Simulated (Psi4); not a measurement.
AlH2SF: frequency calculation (part 1 of 3)

System: AlH2SF, SMILES [F][AlH][SH].
Method: SVWN-RPA/3-21G, RKS (Psi4 1.11).

The geometry was optimised with SVWN-RPA/3-21G.

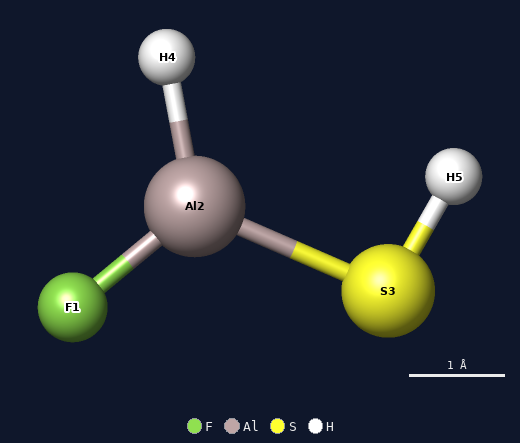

*The structure as given in the input (ball-and-stick view, seen on its broad side; atoms are numbered from 1 in the order of the input). Sticks mark near contacts.*

Input file (run.py)
```python
import psi4

psi4.set_memory('1600 MB')
psi4.set_num_threads(1)
psi4.set_output_file('run.log', False)

with open('alfh2s.xyz') as f:
    atoms = ''.join(f.readlines()[2:])
geom = psi4.geometry('0 1\n' + atoms + 'symmetry c1')

psi4.set_options({
    'basis': '3-21G',
    'reference': 'rks',
    't': 298.15,
    'rotational_symmetry_number': 1,
})

energy_value, wavefunction = psi4.frequency("svwn", return_wfn=True)
print(f'total energy {energy_value:.8f} hartree = {energy_value * 27.211386:.5f} eV')
print('wavenumbers / cm^-1:', wavefunction.frequencies().np.round(1))
for k in ('ZPVE', 'ENTHALPY', 'GIBBS FREE ENERGY'):
    print(f'{k}: {psi4.variable(k):.8f} Eh')
for k, v in sorted(psi4.core.scalar_variables().items()):
    print(f'{k:45s} {v:18.10f}')
```

File alfh2s.xyz
```
5
AlFH2S
F     -1.263496    -1.552939     0.884053
Al    -0.538063    -0.318691     0.023733
S      1.571006     0.183399     0.551351
H     -1.376764     0.425590    -1.112780
H      1.725901     1.205220    -0.376572
```

Command:
```bash
python run.py
```

The program's output
```
[ 0.00005533  0.00002416  0.00001149]
 [ 0.00007045  0.00004368 -0.00001127]
 [ 0.0000379  -0.00001955  0.00003418]
 [ 0.00004307  0.00005163 -0.00002963]]
   0.00438703  0.00341119 -0.00335298 -0.00236685 -0.00059478 -0.0013236 ]
 [ 0.10328603  0.17801811 -0.12407132 -0.09369794 -0.17718059  0.11557003 -0.00140499 -0.00088898  0.00201742
  -0.00377318 -0.00076585  0.0032409  -0.00058735  0.00123041  0.00005425]
 [-0.06587721 -0.12407132  0.09057113  0.06206627  0.11501497 -0.09608064  0.00000447 -0.00090372  0.00274858
   0.00369883  0.00671877 -0.00040731 -0.00133086  0.00005073  0.00088157]
 [-0.07500723 -0.09369794  0.06206627  0.24372939  0.09273471  0.00895125 -0.1135936  -0.02521138 -0.02581152
  -0.05148787  0.02660156 -0.0442812  -0.00362722 -0.00034766 -0.00096583]
 [-0.09484061 -0.17718059  0.11501497  0.09273471  0.24080539 -0.15501872 -0.01703881 -0.01749627 -0.000004
   0.02988596 -0.0410604   0.04107673 -0.01066125 -0.00510963 -0.00105126]
 [ 0.0631887   0.11557003 -0.09608064  0.00895125 -0.15501872  0.19362655 -0.03383384 -0.00395821 -0.02158479
  -0.04750424  0.03948588 -0.0757003   0.00915638  0.00393844 -0.00036079]
 [-0.00098171 -0.00140499  0.00000447 -0.1135936  -0.01703881 -0.03383384  0.13034321  0.04563561  0.016258
  -0.00213335 -0.00293344 -0.00036854 -0.01289117 -0.02302572  0.01749854]
 [-0.00744301 -0.00088898 -0.00090372 -0.02521138 -0.01749627 -0.00395821  0.04563561  0.12986808 -0.10129214
   0.00140461  0.00309205  0.00214027 -0.01315405 -0.11467595  0.10387826]
 [ 0.00593024  0.00201742  0.00274858 -0.02581152 -0.000004   -0.02158479  0.016258   -0.10129214  0.11144488
  -0.00462737  0.0000413   0.00230034  0.00781012  0.09910228 -0.09583463]
 [ 0.00438703 -0.00377318  0.00369883 -0.05148787  0.02988596 -0.04750424 -0.00213335  0.00140461 -0.00462737
   0.04797413 -0.02827013  0.04823195  0.00125207  0.00076108  0.00021482]
 [ 0.00341119 -0.00076585  0.00671877  0.02660156 -0.0410604   0.03948588 -0.00293344  0.00309205  0.0000413
  -0.02827013  0.03854594 -0.04596827  0.0011945   0.00016674 -0.00030757]
 [-0.00335298  0.0032409  -0.00040731 -0.0442812   0.04107673 -0.0757003  -0.00036854  0.00214027  0.00230034
   0.04823195 -0.04596827  0.07411941 -0.00021066 -0.00051727 -0.00032969]
 [-0.00236685 -0.00058735 -0.00133086 -0.00362722 -0.01066125  0.00915638 -0.01289117 -0.01315405  0.00781012
   0.00125207  0.0011945  -0.00021066  0.01763383  0.02320759 -0.01542153]
 [-0.00059478  0.00123041  0.00005073 -0.00034766 -0.00510963  0.00393844 -0.02302572 -0.11467595  0.09910228
   0.00076108  0.00016674 -0.00051727  0.02320759  0.11838205 -0.10257293]
 [-0.0013236   0.00005425  0.00088157 -0.00096583 -0.00105126 -0.00036079  0.01749854  0.10387826 -0.09583463
   0.00021482 -0.00030757 -0.00032969 -0.01542153 -0.10257293  0.09563863]]
              X                  Y                   Z               Mass
    ------------   -----------------  -----------------  -----------------  -----------------
         F           -1.414282083338    -1.170347880527     0.464348658002    18.998403162730
         AL          -0.688849083338     0.063900119473    -0.395971341998    26.981538530000
         S            1.420219916662     0.565990119473     0.131646658002    31.972071174400
         H           -1.527550083338     0.808181119473    -1.532484341998     1.007825032230
         H            1.575114916662     1.587811119473    -0.796276341998     1.007825032230

  Running in c1 symmetry.

  Rotational constants: A =      0.77790  B =      0.11243  C =      0.09824 [cm^-1]
  Rotational constants: A =  23320.86233  B =   3370.67284  C =   2945.01597 [MHz]
  Nuclear repulsion =  127.574522218286688

  Charge       = 0
  Multiplicity = 1
  Electrons    = 40
  Nalpha       = 20
  Nbeta        = 20

  ==> Algorithm <==

  SCF Algorithm Type is DF.
  DIIS enabled.
  MOM disabled.
  Fractional occupation disabled.
  Guess Type is SAD.
  Energy threshold   = 1.00e-08
  Density threshold  = 1.00e-08
  Integral threshold = 1.00e-12

  ==> Primary Basis <==

  Basis Set: 3-21G
    Blend: 3-21G
    Number of shells: 23
    Number of basis functions: 39
    Number of Cartesian functions: 39
    Spherical Harmonics?: false
    Max angular momentum: 1

  ==> DFT Potential <==

   => LibXC <=

    Version 7.1.2

   => Composite Functional: SVWN <=

    Slater exchange
    Vosko, Wilk & Nusair (VWN5_RPA)

    Deriv               =              1
    GGA                 =          FALSE
    Meta                =          FALSE

    Exchange Hybrid     =          FALSE
    MP2 Hybrid          =          FALSE

   => Exchange Functionals <=

    1.0000         XC_LDA_X

   => Correlation Functionals <=

    1.0000   XC_LDA_C_VWN_RPA

   => LibXC Density Thresholds  <==

    XC_LDA_C_VWN_RPA:  1.00E-15
    XC_LDA_X:  1.00E-15

   => Molecular Quadrature <=

    Radial Scheme          =       TREUTLER
    Pruning Scheme         =           NONE
    Nuclear Scheme         =       TREUTLER

    Blocking Scheme        =         OCTREE
    BS radius alpha        =              1
    Pruning alpha          =              1
    Radial Points          =             75
    Spherical Points       =            302
    Total Points           =         108800
    Total Blocks           =            858
    Max Points             =            256
    Max Functions          =             37
    Weights Tolerance      =       1.00E-15

   => Loading Basis Set <=

    Name: (3-21G AUX)
    Role: JKFIT
    Keyword: DF_BASIS_SCF

  ==> Integral Setup <==

  DFHelper Memory: AOs need 0.007 GiB; user supplied 1.096 GiB.
  SCF_SUBTYPE=INCORE selected. In-core MEM_DF algorithm will be used.
  Using in-core AOs.

  ==> MemDFJK: Density-Fitted J/K Matrices <==

    J tasked:                   Yes
    K tasked:                    No
    wK tasked:                   No
    Memory [MiB]:              1122
    Algorithm:                 Core
    Schwarz Cutoff:           1E-12
    Mask sparsity (%):       5.2597
    Fitting Condition:        1E-10

   => Auxiliary Basis Set <=

  Basis Set: (3-21G AUX)
    Blend: DEF2-UNIVERSAL-JKFIT
    Number of shells: 113
    Number of basis functions: 443
    Number of Cartesian functions: 443
    Spherical Harmonics?: false
    Max angular momentum: 4

  Cached 100.0% of DFT collocation blocks in 0.022 [GiB].

  Minimum eigenvalue in the overlap matrix is 4.3136749174E-02.
  Reciprocal condition number of the overlap matrix is 1.2412080375E-02.
    Using symmetric orthogonalization.

  ==> Pre-Iterations <==

  SCF Guess: Superposition of Atomic Densities via on-the-fly atomic UHF (no occupation information).

   -------------------------
    Irrep   Nso     Nmo
   -------------------------
     A         39      39
   -------------------------
    Total      39      39
   -------------------------

  ==> Iterations <==

                           Total Energy        Delta E     RMS |[F,P]|

   @DF-RKS iter SAD:  -735.16620435498419   -7.35166e+02   0.00000e+00
   @DF-RKS iter   1:  -735.50981200497711   -3.43608e-01   1.32586e-02 DIIS/ADIIS
   @DF-RKS iter   2:  -735.08991061988797    4.19901e-01   2.91080e-02 DIIS/ADIIS
   @DF-RKS iter   3:  -735.61888817407089   -5.28978e-01   4.30415e-03 DIIS/ADIIS
   @DF-RKS iter   4:  -735.63119827996206   -1.23101e-02   2.15321e-03 DIIS/ADIIS
   @DF-RKS iter   5:  -735.63530931232640   -4.11103e-03   4.27434e-04 DIIS/ADIIS
   @DF-RKS iter   6:  -735.63553343853346   -2.24126e-04   1.19427e-04 DIIS/ADIIS
   @DF-RKS iter   7:  -735.63554466368419   -1.12252e-05   2.05599e-05 DIIS
   @DF-RKS iter   8:  -735.63554494378889   -2.80105e-07   2.84374e-06 DIIS
   @DF-RKS iter   9:  -735.63554495566257   -1.18737e-08   8.05010e-07 DIIS
   @DF-RKS iter  10:  -735.63554495623566   -5.73095e-10   2.74360e-08 DIIS
   @DF-RKS iter  11:  -735.63554495623691   -1.25056e-12   2.34071e-09 DIIS
  Energy and wave function converged.

  ==> Post-Iterations <==

   Electrons on quadrature grid:
      Ntotal   =   40.0000582622 ; deviation = 5.826e-05

    Orbital Energies [Eh]
    ---------------------

    Doubly Occupied:

       1A    -87.113307     2A    -54.777173     3A    -23.955870
       4A     -7.606859     5A     -5.673487     6A     -5.667707
       7A     -5.662200     8A     -3.944007     9A     -2.573271
      10A     -2.571487    11A     -2.569169    12A     -1.048630
      13A     -0.698663    14A     -0.436152    15A     -0.398394
      16A     -0.363622    17A     -0.352434    18A     -0.344327
      19A     -0.293437    20A     -0.266672

    Virtual:

      21A     -0.090560    22A     -0.068614    23A     -0.028582
      24A     -0.003941    25A      0.083032    26A      0.137742
      27A      0.165520    28A      0.169976    29A      0.259394
      30A      0.431791    31A      0.460976    32A      0.491482
      33A      0.578164    34A      0.870961    35A      1.036884
      36A      1.724962    37A      1.802181    38A      1.896895
      39A      3.124736

    Final Occupation by Irrep:
              A
    DOCC [    20 ]
    NA   [    20 ]
    NB   [    20 ]

  @DF-RKS Final Energy:  -735.63554495623691

   => Energetics <=

    Nuclear Repulsion Energy =            127.5745222182866883
    One-Electron Energy =               -1277.4454769576700528
    Two-Electron Energy =                 467.3828468288004956
    DFT Exchange-Correlation Energy =     -53.1474370456540512
    Empirical Dispersion Energy =           0.0000000000000000
    VV10 Nonlocal Energy =                  0.0000000000000000
    Total Energy =                       -735.6355449562369131

Computation Completed

Properties will be evaluated at   0.000000,   0.000000,   0.000000 [a0]

Properties computed using the SCF density matrix

 Multipole Moments:

 ------------------------------------------------------------------------------------
     Multipole            Electronic (a.u.)      Nuclear  (a.u.)        Total (a.u.)
 ------------------------------------------------------------------------------------

 L = 1.  Multiply by 2.5417464519 to convert [e a0] to [Debye]
 Dipole X            :         -2.3023482            2.0550898           -0.2472584
 Dipole Y            :         -2.7404371            3.3058959            0.5654589
 Dipole Z            :          1.5760375           -2.2504818           -0.6744443
 Magnitude           :                                                    0.9141967

 ------------------------------------------------------------------------------------

	total time  =          1 seconds =       0.02 minutes

         ------------------------------------------------------------
                                   SCF GRAD
         ------------------------------------------------------------

  ==> Geometry <==

    Molecular point group: c1
    Full point group: C1

    Geometry (in Angstrom), charge = 0, multiplicity = 1:

       Center              X                  Y                   Z               Mass
    ------------   -----------------  -----------------  -----------------  -----------------
         F           -1.414282083338    -1.170347880527     0.464348658002    18.998403162730
         AL          -0.688849083338     0.063900119473    -0.395971341998    26.981538530000
         S            1.420219916662     0.565990119473     0.131646658002    31.972071174400
         H           -1.527550083338     0.808181119473    -1.532484341998     1.007825032230
         H            1.575114916662     1.587811119473    -0.796276341998     1.007825032230

  Nuclear repulsion =  127.574522218286688

  ==> Basis Set <==

  Basis Set: 3-21G
    Blend: 3-21G
    Number of shells: 23
    Number of basis functions: 39
    Number of Cartesian functions: 39
    Spherical Harmonics?: false
    Max angular momentum: 1

  ==> DFJKGrad: Density-Fitted SCF Gradients <==

    Gradient:                    1
    J tasked:                  Yes
    K tasked:                   No
    wK tasked:                  No
    Integrals threads:           1
    Memory [MiB]:             1144
    Schwarz Cutoff:          1E-12
    Fitting Condition:       1E-10

   => Auxiliary Basis Set <=

  Basis Set: (3-21G AUX)
    Blend: DEF2-UNIVERSAL-JKFIT
    Number of shells: 113
    Number of basis functions: 443
    Number of Cartesian functions: 443
    Spherical Harmonics?: false
    Max angular momentum: 4

  ==> DFT Potential <==

   => LibXC <=

    Version 7.1.2

   => Composite Functional: SVWN <=

    Slater exchange
    Vosko, Wilk & Nusair (VWN5_RPA)

    Deriv               =              1
    GGA                 =          FALSE
    Meta                =          FALSE

    Exchange Hybrid     =          FALSE
    MP2 Hybrid          =          FALSE

   => Exchange Functionals <=

    1.0000         XC_LDA_X

   => Correlation Functionals <=

    1.0000   XC_LDA_C_VWN_RPA

   => LibXC Density Thresholds  <==

    XC_LDA_C_VWN_RPA:  1.00E-15
    XC_LDA_X:  1.00E-15

   => Molecular Quadrature <=

    Radial Scheme          =       TREUTLER
    Pruning Scheme         =           NONE
    Nuclear Scheme         =       TREUTLER

    Blocking Scheme        =         OCTREE
    BS radius alpha        =              1
    Pruning alpha          =              1
    Radial Points          =             75
    Spherical Points       =            302
    Total Points           =         108800
    Total Blocks           =            858
    Max Points             =            256
    Max Functions          =             37
    Weights Tolerance      =       1.00E-15

  -Total Gradient:
     Atom            X                  Y                   Z
    ------   -----------------  -----------------  -----------------
       1        0.000117790515     0.000013270125     0.000041487917
       2        0.000055326124     0.000024157774     0.000011493426
       3        0.000070445202     0.000043680241    -0.000011266803
       4        0.000037901387    -0.000019549722     0.000034184196
       5        0.000043069585     0.000051627358    -0.000029626998

	total time  =          0 seconds =       0.00 minutes

  Based on options and gradient (rms=4.83E-05), recommend projecting translations and projecting rotations.
hessian() will perform analytic frequency computation.

   => Loading Basis Set <=
```

Run time: the Psi4 run behind this (5 atoms in its input) took 13 s (wall time) on one thread of AMD EPYC 9R45 (Zen 5). The host was shared, so the time is rough.
